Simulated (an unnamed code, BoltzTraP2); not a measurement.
# KSrH3 (invented, perovskite type): band edges, effective masses and transport

Aim: where do the bands of KSrH3 (invented, perovskite type) have their extrema, how heavy are electrons and holes, and what Seebeck coefficient follows?

Main program and level: unnamed code; DFT PBE, scalar-relativistic, plane waves, PAW.

### Step 1. Starting point

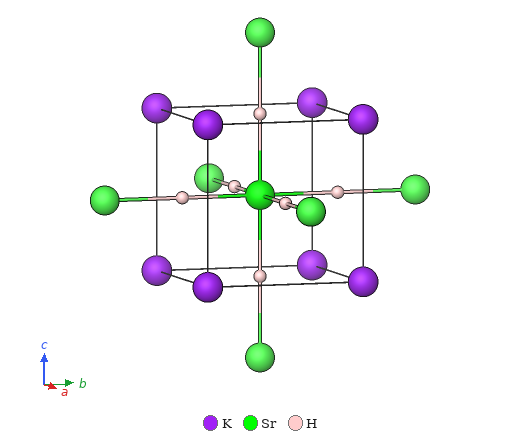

Start, viewed slightly off an axis; potassium purple, strontium green, hydrogen pink. Some periodic images of atoms are drawn too.

### Step 2. A first look on a coarse mesh

A cheap first run: it tells metal from semiconductor and sets the mesh and the occupations of what follows.

input.yaml

```yaml
crystal:
  lattice:
    - [5.16, 0.0, 0.0]
    - [0.0, 5.16, 0.0]
    - [0.0, 0.0, 5.16]
  atoms:
    - { symbol: K, position: [0.0, 0.0, 0.0] }
    - { symbol: Sr, position: [0.5, 0.5, 0.5] }
    - { symbol: H, position: [0.5, 0.5, 0.0] }
    - { symbol: H, position: [0.5, 0.0, 0.5] }
    - { symbol: H, position: [0.0, 0.5, 0.5] }
kpoints:
  mp_grid: { grid: [4, 4, 4] }
hamiltonian:
  xc: pbe
scf:
  occupations: { method: gaussian, width: 0.1 }
output:
  forces: true
  stress: true
  eigenvalues: true
```

On the command line:

```bash
$ dft run input.yaml --threads 4 --pin off --max-ram 9216MiB --backend cpu --events-out ev --progress --plain --runs-dir out
```

Numbers of over 12 decimals in the logs are rounded to 6 here.

Log:

```text
Engine: dft, x86_64-unknown-linux-gnu
Pseudopotentials: kind: paw
Pseudopotential: K, paw, valence charge 9, recommended cutoff 420 eV (normal), K.paw
Pseudopotential: Sr, paw, valence charge 10, recommended cutoff 420 eV (normal), Sr.paw
Pseudopotential: H, paw, valence charge 1, recommended cutoff 420 eV (normal), H.paw
Functional definition: PBE
  parameter kappa = 0.804
  parameter beta = 0.066725
  exchange = pbe_x(kappa = kappa, mu = beta*pi^2/3)
  correlation = pbe_c(beta = beta)
Crystal: 5 atoms, lattice volume = 137.388 Å³
Basis set: ecut = 420 eV, 2721 PW (Γ), exchange–correlation on 72×72×72 points (8 copies of the dense FFT grid, shifted against one another)
Bands: 16, of which v1, the nominal top of the filled ones, is band 11 counted from 1 (10 counted from 0)
Symmetry: 48 space group operations
Space group: Pm-3m (ITA 221), of the structure as read, at distance tolerance 5.2e-5 Å
k-points: 10 of 64
Non-local potential: K, projectors of the file, l = 0: 3, l = 1: 2, l = 2: 2
Non-local potential: Sr, projectors of the file, l = 0: 3, l = 1: 2, l = 2: 2
Non-local potential: H, projectors of the file, l = 0: 2, l = 1: 1
PAW form: soft (Blöchl's): semilocal exchange-correlation on the pseudo side does not see the compensation charge
PAW one-centre angular grid: K, 110 points (default); XC on 64 Gauss nodes
PAW one-centre angular grid: Sr, 110 points (default); XC on 64 Gauss nodes
PAW one-centre angular grid: H, 110 points (default); XC on 64 Gauss nodes
Initial density: superposition of atomic densities (neutral atoms: chi_scale 0, normalization atom), corrected by the library's trained network
Initial wavefunctions: pseudopotential atomic-orbital guess
Functional: x = pbe(κ = 0.804, μ = 0.219515), c = pbe(β = 0.066725)
SCF iter   1: F=—  HF=-5130.848746 eV  |F-HF|=—  |Δ(HF+E_count)|=         —  Δρ=1.32e-3  dr2=3.20e-3  ethr=1.77e-3  ⟨swp⟩=7.6  Hψ=1020  notcnv=0
preconditioner: auto → Resta (q_TF=auto, 2.010 Å⁻¹)  ε∞=3.0  [insulator: Δε(μ)=2.860 eV  Ē_g=5.552 eV  σ=0.100 eV  W_gap=1.00  n_scr=18 (ndim 8)  ℏωp=7.8 eV  f_vac=0.023  D(μ)=0.00/eV (n_scr^D=0)  ε∞_Penn≈3.0]
SCF iter   2: F=—  HF=-5130.848331 eV  |F-HF|=—  |Δ(HF+E_count)|=   4.15e-4  Δρ=4.63e-4  dr2=6.18e-4  ethr=1.46e-5  ⟨swp⟩=2.7  Hψ=357  notcnv=0
SCF iter   3: F=—  HF=-5130.848289 eV  |F-HF|=—  |Δ(HF+E_count)|=   4.18e-5  Δρ=1.14e-4  dr2=5.55e-5  ethr=2.81e-6  ⟨swp⟩=2.0  Hψ=181  notcnv=0
SCF iter   4: F=—  HF=-5130.848225 eV  |F-HF|=—  |Δ(HF+E_count)|=   6.38e-5  Δρ=3.49e-5  dr2=3.15e-6  ethr=2.52e-7  ⟨swp⟩=2.4  Hψ=203  notcnv=0
iter 5 did not close the SCF: its close was put off for the readings that it lacked (scf_convergence_deferred on its scf_iter line)
SCF iter   5: F=-5130.848225 eV  HF=-5130.848225 eV  |F-HF|=6.81e-8  |Δ(HF+E_count)|=   4.11e-7  Δρ=6.66e-6  dr2=5.27e-8  ethr=1.43e-8  ⟨swp⟩=2.2  Hψ=194  notcnv=0
SCF iter   6: F=-5130.848225 eV  HF=-5130.848225 eV  |F-HF|=1.68e-9  |Δ(HF+E_count)|=   8.28e-8  Δρ=1.01e-6  dr2=1.02e-9  ethr=2.40e-10  ⟨swp⟩=8.1  Hψ=970  notcnv=0
SCF 1 converged in 6 iterations: F = -5130.848225 eV  dr2 = 1.02e-9
  greatest PAW one-centre occupation: 0.987 electrons in one spin orbital (limit 2), on the K atom at site 0 (counted from 0), in its partial waves of l = 0
SCF converged after 6 iterations
Free energy (F): -5130.848225 eV
Harris-Foulkes:  -5130.848225 eV  (|F-HF|=1.68e-9)
Internal energy: -5130.848225 eV  (E = F + TS)
E sigma→0 (E₀):  -5130.848225 eV
Fermi energy:    1.737122 eV
--- Per-component energies (eV) ---
  E_band       = -296.710427
  E_kinetic    = 532.872506
  E_local      = -1550.870411  (includes V_loc(G=0)·N_el)
  E_nonlocal   = 218.164234
  E_hartree    = 466.138646
  E_xc         = -332.937317
  E_vxc        = -358.239824  (∫ρ·V_xc dr)
  E_paw        = -3477.559946  (= ΣΔE_a)
  E_vpaw       = -70.911501  (= ΣTr[D̂ρ^β])
  E_aug_tail   = -0.003333  (compensation charges beyond the density's cutoff)
  E_ewald      = -986.652603
  E_smearing   = -0.000000  (= −TS)
  E_closure    = -0.000000  (closes the sum)
  Σ components = -5130.848225   (vs F -5130.848225, Δ=0.00e0)
--- Forces (eV/Å), atoms counted from 1 ---
  atom   1  K     -0.00000000     0.00000000     0.00000000
  atom   2  Sr     0.00000000    -0.00000000    -0.00000000
  atom   3  H      0.00000000     0.00000000     0.00000000
  atom   4  H      0.00000000    -0.00000000     0.00000000
  atom   5  H      0.00000000     0.00000000     0.00000000
  max |Σ_I F_I| component: 1.12e-30 eV/Å
--- Stress (GPa, compression-positive) ---
       -3.025673       0.000000       0.000000
        0.000000      -3.025673       0.000000
        0.000000       0.000000      -3.025673
  P = ⅓ Tr σ = -3.0257 GPa (-30.257 kbar)
--- Band table (eV; the first three rows and the last of 10) ---
  k-point 0: bands = [... 7 lower, -13.0576, -1.7273, 0.0190, 0.0190, 6.2584, 6.3096, 6.3096, 6.3096, ... 1 higher]
  k-point 1: bands = [... 7 lower, -13.0574, -1.4335, 0.0342, 0.0733, 5.0763, 5.7769, 5.7769, 6.3833, ... 1 higher]
  k-point 2: bands = [... 7 lower, -13.0572, -1.0267, -0.0782, 0.1302, 4.9309, 5.5022, 5.5022, 5.9331, ... 1 higher]
  k-point 9: bands = [... 7 lower, -13.0675, 0.3256, 0.3256, 0.3256, 3.9668, 3.9668, 3.9668, 5.2476, ... 1 higher]
```

Elapsed: 0.29 s, on 4 threads of AMD EPYC 9R45, shared host; peak memory 0.38 GiB.

A gap read on the k-mesh alone can miss the band edges.

Numbers from this step:

```yaml
free_energy: -5130.8482 eV
pressure: -3.026 GPa
energy_per_atom: -1026.1696 eV
volume_per_atom: 27.48 Å³
vbm_k: -0.5, -0.5, -0.5
cbm_k: 0, -0.5, -0.5
gap_on_the_ground_state_mesh: 2.823 eV
direct_gap_on_the_ground_state_mesh: 2.912 eV
```

The cell starts stretched (-3.0 GPa), and the mesh shows a gap of 2.82 eV.

### Step 3. Relaxing the structure

Band edges move by tens of meV for each per cent of volume, so cell and ions are relaxed before anything is read from the bands.

input.yaml, the sections that differ from step 2:

```yaml
kpoints:
  mp_grid: { grid: [6, 6, 6] }
scf:
  occupations: { method: gaussian, width: 0.02 }
output:
  forces: true
  stress: true
  eigenvalues: true
  write_density: true
  write_potential: true
  elf: true
  volumetric_format: npy
relax:
  adjacent_minimum: "off"
  f_tol: 0.005
  max_steps: 80
  cell: { stress_tol: 0.05 }
# crystal, hamiltonian: as in step 2
```

Log:

```text
[...]
Crystal: 5 atoms, lattice volume = 137.388 Å³
Basis set: ecut = 420 eV, 2721 PW (Γ), exchange–correlation on 72×72×72 points (8 copies of the dense FFT grid, shifted against one another)
Bands: 16, of which v1, the nominal top of the filled ones, is band 11 counted from 1 (10 counted from 0)
Symmetry: 48 space group operations
[...]
k-points: 20 of 216
[...]
SCF iter   1: F=—  HF=-5130.848387 eV  |F-HF|=—  |Δ(HF+E_count)|=         —  Δρ=1.29e-3  dr2=3.13e-3  ethr=1.77e-3  ⟨swp⟩=9.2  Hψ=2245  notcnv=0
[...]
SCF iter   6: F=-5130.848316 eV  HF=-5130.848316 eV  |F-HF|=1.10e-9  |Δ(HF+E_count)|=   7.79e-8  Δρ=8.15e-7  dr2=6.93e-10  ethr=1.72e-10  ⟨swp⟩=12.6  Hψ=2467  notcnv=0
SCF 1 converged in 6 iterations: F = -5130.848316 eV  dr2 = 6.93e-10
[...]
relax step   1: F+E_penalty+E_count = -5130.84831597 eV  Δ(F+E_penalty+E_count) = +0.000e0 eV  max|allowed force component| = 7.355e-29 eV/Å  Δτ_max = 0.0000 Å  P = -3.026 GPa  Ω = 137.388 Å³  (6 SCF iters, dr2 threshold 1.00e-7 eV, accepted)
Crystal: 5 atoms, lattice volume = 120.299 Å³
Basis set: ecut = 420 eV, 2373 PW (Γ), exchange–correlation on 72×72×72 points (8 copies of the dense FFT grid, shifted against one another)
[...]
iter 1 solved again at ethr=2.69e-4 eV; its pass at ethr=3.10e-3 eV (dr2=5.92e-2 eV) is discarded
[...]
SCF iter   6: F=-5131.108512 eV  HF=-5131.108512 eV  |F-HF|=2.34e-8  |Δ(HF+E_count)|=   7.68e-7  Δρ=5.46e-6  dr2=2.74e-8  ethr=2.22e-9  ⟨swp⟩=7.4  Hψ=2079  notcnv=0
SCF 2 converged in 6 iterations: F = -5131.108512 eV  dr2 = 2.74e-8
relax step   2: F+E_penalty+E_count = -5131.10851156 eV  Δ(F+E_penalty+E_count) = -2.602e-1 eV  max|allowed force component| = 2.878e-30 eV/Å  Δτ_max = 0.0000 Å  P = -1.604 GPa  Ω = 120.299 Å³  energy of the carried Pulay correction = +4.229e-3 eV  (6 SCF iters, dr2 threshold 5.00e-7 eV, accepted)
Crystal: 5 atoms, lattice volume = 105.555 Å³
Basis set: ecut = 420 eV, 2103 PW (Γ), exchange–correlation on 72×72×72 points (8 copies of the dense FFT grid, shifted against one another)
[...]
SCF iter   5: F=-5131.161497 eV  HF=-5131.161497 eV  |F-HF|=1.94e-7  |Δ(HF+E_count)|=   5.47e-6  Δρ=1.40e-5  dr2=1.26e-7  ethr=2.27e-9  ⟨swp⟩=13.9  Hψ=3003  notcnv=0
SCF 3 converged in 5 iterations: F = -5131.161497 eV  dr2 = 1.26e-7
relax step   3: F+E_penalty+E_count = -5131.16149690 eV  Δ(F+E_penalty+E_count) = -5.299e-2 eV  max|allowed force component| = 4.470e-31 eV/Å  Δτ_max = 0.0000 Å  P = +0.792 GPa  Ω = 105.555 Å³  energy of the carried Pulay correction = +8.358e-3 eV  (5 SCF iters, dr2 threshold 5.00e-7 eV, accepted)
[...]
relax step   4: F+E_penalty+E_count = -5131.16946091 eV  Δ(F+E_penalty+E_count) = -7.964e-3 eV  max|allowed force component| = 2.611e-30 eV/Å  Δτ_max = 0.0000 Å  P = -0.097 GPa  Ω = 110.012 Å³  energy of the carried Pulay correction = +7.058e-3 eV  (5 SCF iters, dr2 threshold 5.00e-7 eV, accepted)
[...]
relax step   5: F+E_penalty+E_count = -5131.16976767 eV  Δ(F+E_penalty+E_count) = -3.068e-4 eV  max|allowed force component| = 3.351e-30 eV/Å  Δτ_max = 0.0000 Å  P = -0.005 GPa  Ω = 109.506 Å³  energy of the carried Pulay correction = +7.203e-3 eV  (4 SCF iters, dr2 threshold 2.37e-8 eV, accepted)
Basis set: ecut = 420 eV, 2103 PW (Γ), exchange–correlation on 64×64×64 points (8 copies of the dense FFT grid, shifted against one another)
[...]
SCF iter   5: F=-5131.165450 eV  HF=-5131.165450 eV  |F-HF|=2.55e-11  |Δ(HF+E_count)|=  2.29e-10  Δρ=7.03e-8  dr2=6.24e-12  ethr=1.00e-12  ⟨swp⟩=7.6  Hψ=1706  notcnv=0
SCF 6 converged in 5 iterations: F = -5131.165450 eV  dr2 = 6.24e-12
relax step   6: F+E_penalty+E_count = -5131.16545006 eV  Δ(F+E_penalty+E_count) = +4.318e-3 eV  max|allowed force component| = 4.602e-30 eV/Å  Δτ_max = 0.0000 Å  P = -0.038 GPa  Ω = 109.506 Å³  stress off target by 3.80e-2 GPa  SCF on the basis re-selected at this cell (its energy is not comparable with the rows above)  (5 SCF iters)
basis re-selected at this cell: Δ(F+E_penalty+E_count) = +4.318e-3 eV, ΔP = -0.033 GPa vs the last step (what re-selecting the basis moved, of the pressure what is left beyond the Pulay correction that the steps carried, after the strain that the cell walked since its last selection, with what the two solves' SCF thresholds leave and, on support functions, any second-order correction that the steps lacked; it is no measure of the basis error at this ecutwfc). The dense FFT grid was sized anew with the basis: this SCF ran on 32×32×32 points, the steps before it on 36×36×36, so part of this shift can come from that change (see relax.cell in the input reference). [rest of the remark cut]
SCF converged after 5 iterations
Free energy (F): -5131.165450 eV
[...]
Internal energy: -5131.165450 eV  (E = F + TS)
E sigma→0 (E₀):  -5131.165450 eV
Fermi energy:    2.900094 eV
[...]
--- Stress (GPa, compression-positive) ---
       -0.038009       0.000000       0.000000
        0.000000      -0.038009       0.000000
        0.000000       0.000000      -0.038009
  P = ⅓ Tr σ = -0.0380 GPa (-0.380 kbar)
--- Band table (eV; the first three rows and the last of 20) ---
  k-point 0: bands = [... 7 lower, -11.5272, -1.0118, 0.8839, 0.8839, 7.9446, 7.9446, 7.9446, 8.3698, ... 1 higher]
  k-point 1: bands = [... 7 lower, -11.5273, -0.8344, 0.9220, 0.9522, 7.2741, 7.6211, 7.6211, 8.0482, ... 1 higher]
  k-point 2: bands = [... 7 lower, -11.5275, -0.4207, 1.0021, 1.0373, 6.6772, 7.1978, 7.1978, 7.4520, ... 1 higher]
  k-point 19: bands = [... 7 lower, -11.5535, 1.5332, 1.5332, 1.5332, 5.2056, 5.2056, 5.2056, 7.5201, ... 1 higher]
--- Relaxed structure (5 steps of the walk, 5 accepted, 1 SCFs on fresh bases) ---
  F+E_penalty+E_count = -5131.16545006 eV   max|allowed force component| = 4.602e-30 eV/Å   (the final SCF, on the basis selected at the relaxed cell)
  cell:  # Å, volume = 109.5062 Å³
    - [4.784239, 0, 0]
    - [0, 4.784239, 0.0]
    - [0, 0.0, 4.784239]
  atoms:
    - { symbol: K, position: [0, 0, 0] }
    - { symbol: Sr, position: [0.5, 0.5, 0.5] }
    - { symbol: H, position: [0.5, 0.5, 0] }
    - { symbol: H, position: [0.5, 0, 0.5] }
    - { symbol: H, position: [0, 0.5, 0.5] }
```

Wall time 2.1 s (4 threads); peak memory 0.46 GiB.

Relaxation path:

| step | energy less that of the first step (eV) | largest force component (eV/Å) | pressure (GPa) | volume (Å³) |
| --- | --- | --- | --- | --- |
| 1 | 0.0000 | 0.0000 | -3.03 | 137.39 |
| 2 | -0.2602 | 0.0000 | -1.60 | 120.30 |
| 3 | -0.3132 | 0.0000 | 0.79 | 105.56 |
| 4 | -0.3211 | 0.0000 | -0.10 | 110.01 |
| 5 | -0.3215 | 0.0000 | 0.00 | 109.51 |
| 6* | -0.3171 | 0.0000 | -0.04 | 109.51 |

Relaxation steps marked * repeat the geometry before them on a plane-wave basis chosen anew for their cell, so energy and pressure can jump there.

Forces are held to the 48 operations that the run works with; a distortion that breaks them can't arise in this run.

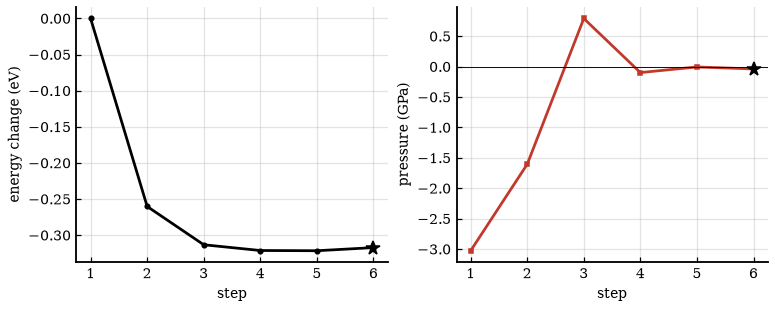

Energy and pressure along the relaxation. Stars mark steps on a basis chosen anew.

| conventional cell, symmetrised | before | after | change |
| --- | --- | --- | --- |
| a (Å) | 5.160 | 4.784 | -7.3 % |
| b (Å) | 5.160 | 4.784 | -7.3 % |
| c (Å) | 5.160 | 4.784 | -7.3 % |
| volume (Å³/atom) | 27.48 | 21.90 | -20.3 % |

The relaxed structure:

```
K Sr H
1.0
     4.78424    0.00000    0.00000
     0.00000    4.78424    0.00000
     0.00000    0.00000    4.78424
K Sr H
1 1 3
Direct
  0.00000 0.00000 0.00000
  0.50000 0.50000 0.50000
  0.50000 0.50000 0.00000
  0.50000 0.00000 0.50000
  0.00000 0.50000 0.50000
```

Numbers from this step:

```yaml
free_energy: -5131.1655 eV
pressure: -0.03801 GPa
energy_per_atom: -1026.2331 eV
volume_per_atom: 21.90 Å³
gap_on_the_ground_state_mesh: 2.734 eV
direct_gap_on_the_ground_state_mesh: 2.808 eV
```

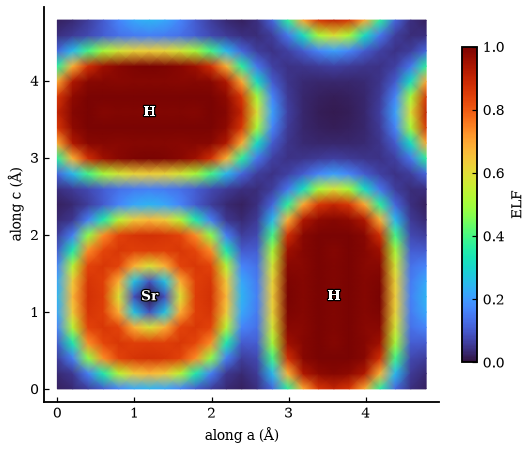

ELF in the ac plane at fractional y = 0.500, with atoms of Sr and H within 0.2 Å of it. It is the smooth field of the valence electrons, not physical close to the nuclei. The map starts off the cell's origin, so that atoms lie inside it.

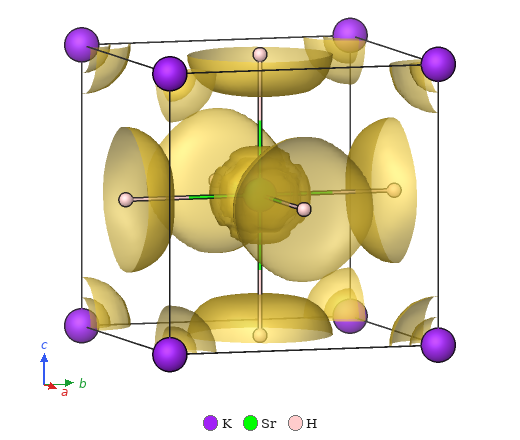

Surface of ELF = 0.85.

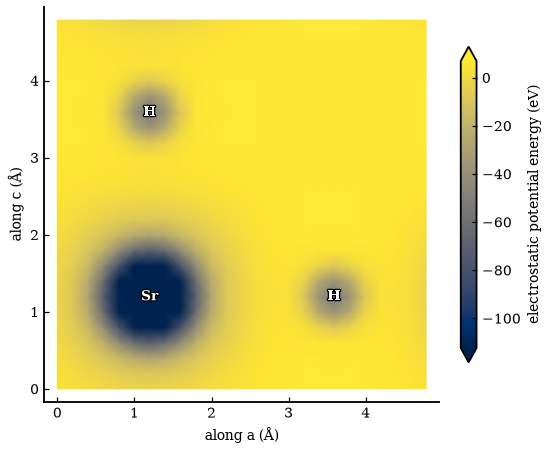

Electrostatic potential energy in the ac plane at fractional y = 0.500, with atoms of Sr and H within 0.2 Å of it. With pseudopotentials it is smooth inside the atoms' cores, unlike the true potential. The map starts off the cell's origin, so that atoms lie inside it.

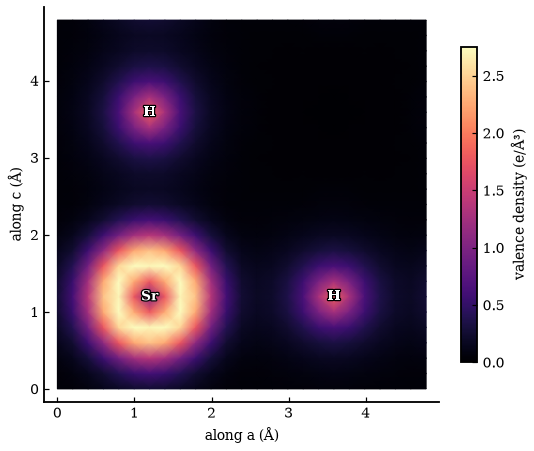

Valence density in the ac plane at fractional y = 0.500, with atoms of Sr and H within 0.2 Å of it. It is the smooth field of the valence electrons, not physical close to the nuclei. The map starts off the cell's origin, so that atoms lie inside it.

### Step 4. Relaxing the structure

This relaxation starts from the cell in which the run before ended, with a plane-wave basis chosen for that cell.

input.yaml, as its differences from that of step 3:

```diff
@@ -2,5 +2,5 @@
   lattice:
-    - [5.16, 0.0, 0.0]
-    - [0.0, 5.16, 0.0]
-    - [0.0, 0.0, 5.16]
+    - [4.7842393577, 0.0, 0.0]
+    - [0.0, 4.7842393577, 0.0]
+    - [0.0, 0.0, 4.7842393577]
   atoms:
```

Log:

```text
[...]
Crystal: 5 atoms, lattice volume = 109.506 Å³
Basis set: ecut = 420 eV, 2103 PW (Γ), exchange–correlation on 64×64×64 points (8 copies of the dense FFT grid, shifted against one another)
Bands: 16, of which v1, the nominal top of the filled ones, is band 11 counted from 1 (10 counted from 0)
Symmetry: 48 space group operations
[...]
k-points: 20 of 216
[...]
--- Relaxed structure (1 steps of the walk, 1 accepted, 1 SCFs on fresh bases) ---
[...]
cell:  # Å, volume = 109.5062 Å³
    - [4.7842393577, 0.0, 0.0]
    - [0.0, 4.7842393577, 0.0]
    - [0.0, 0.0, 4.7842393577]
  atoms:
    - { symbol: K, position: [0.0, 0.0, 0.0] }
    - { symbol: Sr, position: [0.5, 0.5, 0.5] }
    - { symbol: H, position: [0.5, 0.5, 0.0] }
    - { symbol: H, position: [0.5, 0.0, 0.5] }
    - { symbol: H, position: [0.0, 0.5, 0.5] }
[key lines of the parts left out:]
SCF converged after 4 iterations
Free energy (F): -5131.165450 eV
Fermi energy:    2.900095 eV
P = ⅓ Tr σ = -0.0380 GPa (-0.380 kbar)
```

Elapsed: 0.68 s, on 4 threads; peak memory 0.42 GiB; 2.1 s of CPU time.

Little changed from the start: no atom moved by 0.005 Å and no cell edge by 0.1 %.

[end of part 1 of 3]

[Launcher and loader lines and one remark on files are left out of these logs.]

[Logs are printed without paths, hosts, clocks, repeated set-up lines and the standing remarks that a program may print on its own settings, such as how far it seeks lower states.]

[Hosts, paths, dates, database ids (printed as entryN), source tags and the programs' standing remarks are cut or masked in the printed files.]
